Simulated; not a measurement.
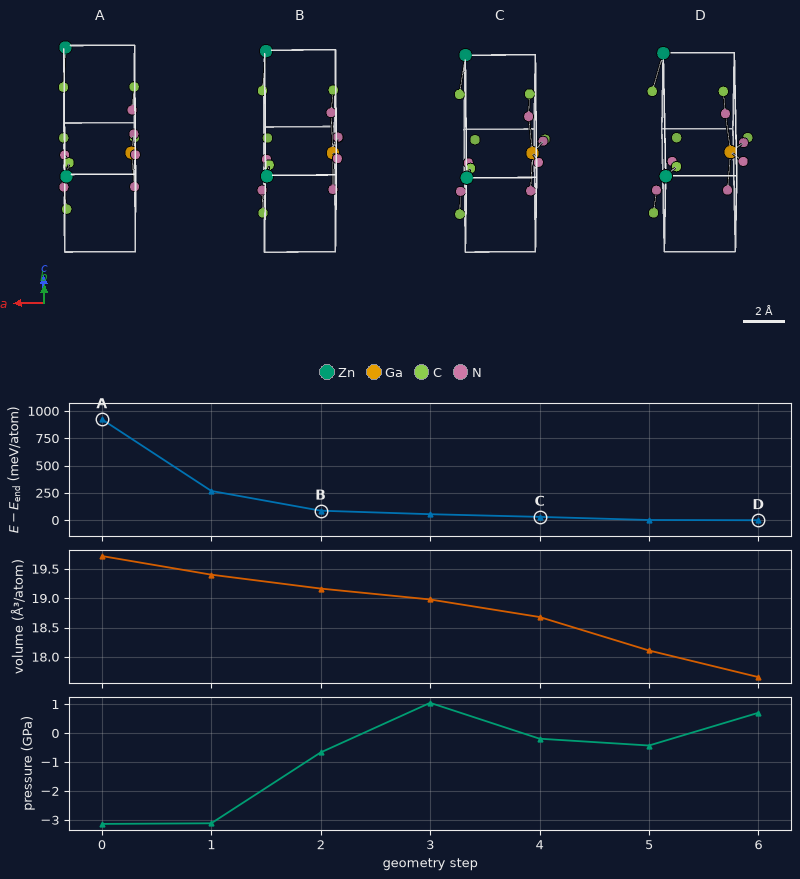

Frames of a relaxation of a crystal of ZnGaC4N4 (a generated structure, set up in P1) (coarse preliminary run), marked on the history of the run. Style: ball-and-stick. Shown: the cell of the calculation, from a free direction.

Method: DFT PBE, scalar-relativistic, plane waves, PAW.

Input
```yaml
crystal:
  lattice:
    - [-0.0183658487, 0.0111891882, 3.5257281564]
    - [7.4970292396, 0.0350042192, -0.0394853046]
    - [0.0350042192, 7.4606042284, 0.0240559809]
  atoms:
    - { symbol: Zn, position: [-0.0230928978, -0.0321352538, 0.0042184709] }
    - { symbol: Ga, position: [0.0492280828, 0.4601476127, 0.4902986484] }
    - { symbol: C, position: [0.0037830602, 0.1752159993, 0.7798645862] }
    - { symbol: C, position: [-0.0634296273, 0.8129142982, 0.2029805489] }
    - { symbol: C, position: [-0.0311246956, 0.1998196916, 0.2121974986] }
    - { symbol: C, position: [0.0083336231, 0.82852985, 0.7800953076] }
    - { symbol: "N", position: [0.0124798323, 0.3653981627, 0.6927737599] }
    - { symbol: "N", position: [-0.0032542202, 0.667893672, 0.3504308449] }
    - { symbol: "N", position: [0.007763606, 0.2978161428, 0.324172365] }
    - { symbol: "N", position: [0.0393132366, 0.7243998244, 0.6629679696] }
basis:
  ecutwfc: 420
kpoints:
  mp_grid: { grid: [6, 4, 4] }
hamiltonian:
  xc: pbe
scf:
  occupations: { method: gaussian, width: 0.2 }
  lower_state_search: "off"
output:
  forces: true
  stress: true
  eigenvalues: true
relax:
  adjacent_minimum: "off"
  f_tol: 0.025
  max_steps: 60
  cell: { stress_tol: 0.25 }
```

Command:
```bash
dft run input.yaml --threads 1 --pin off --max-ram 2560MiB --backend cpu --events-out ev --progress --plain --runs-dir out
```

Q: Describe the path.

A: The run was cut off at its time limit before the relaxation converged, so the last structure is only a point on the way. The atom that moves furthest relative to the cell is C3 (0.75 Å roughly along −a). Largest moves by element: C 0.75 Å, N 0.63 Å, Zn 0.33 Å, Ga 0.28 Å. The volume changes by −10.5 %, with a 3.526 → 3.544 Å (+0.5 %), b 7.497 → 7.097 Å (−5.3 %), c 7.461 → 7.035 Å (−5.7 %), α 89.5° → 87.0°, β 89.6° → 88.5°, γ 90.6° → 91.5°. Near-neighbour distances that change, for instance: C3–N7 1.561 → 1.174 Å, Zn1–C3 2.275 → 1.897 Å, Ga2–N10 2.374 → 2.000 Å, Zn1–C5 2.342 → 2.071 Å. Bond angles that change, for instance: C3–Zn1–C4 174.8° → 142.4°, Ga2–N7–C3 139.2° → 170.7°, C3–Zn1–C6 74.9° → 97.7°. The space group stays P1 (No. 1). Over 6 geometry steps the energy falls by 924 meV per atom. Largest force component: 12 eV/Å at the start, 1.1 eV/Å at the end. Pressure: −3.14 GPa at the start and 0.71 GPa at the end. The run took 6.1 min on 1 thread of Arm Neoverse V2, on a shared host, peak memory 0.61 GiB. From step 0 to 2: C3 moves most (0.30 Å), volume −2.8 %, energy −837 meV per atom. From step 2 to 4: C3 moves most (0.35 Å), volume −2.5 %, energy −56.6 meV per atom. From step 4 to 6: C4 moves most (0.36 Å), volume −5.5 %, energy −30.7 meV per atom.

| step | E − E(0), meV/atom | largest force component, eV/Å | pressure, GPa | volume, Å³/atom |
| --- | --- | --- | --- | --- |
| 0 | 0.00 | 11.6222 | -3.14 | 19.719 |
| 1 | -655.73 | 9.0478 | -3.12 | 19.401 |
| 2 | -836.64 | 3.7057 | -0.66 | 19.164 |
| 3 | -868.83 | 3.4686 | 1.05 | 18.978 |
| 4 | -893.26 | 1.0366 | -0.19 | 18.680 |
| 5 | -921.97 | 0.5139 | -0.43 | 18.109 |
| 6 | -923.95 | 1.0941 | 0.71 | 17.655 |

Limits of the set-up: layers or molecules are held without a dispersion correction, so their spacing is unreliable.
